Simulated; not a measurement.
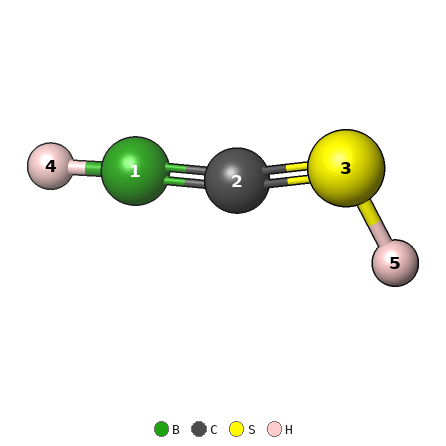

Numbered structure. State: charge +1, singlet. Computed geometry: PBE0-D4/def2-TZVP optimisation. No frequency run is at hand to confirm it as a minimum.

Which atoms are bonded, and how long are the bonds?

| bond | length (Å) | order |
| --- | --- | --- |
| B1–C2 | 1.398 | double |
| B1–H4 | 1.171 | single |
| C2–S3 | 1.562 | double |
| S3–H5 | 1.372 | single |

Cost: the PBE0-D4/def2-TZVP relaxation behind this (5 atoms in its input) took 17 s of wall time on 2 threads of Arm Neoverse N1. The host was shared, and the program was a development build.
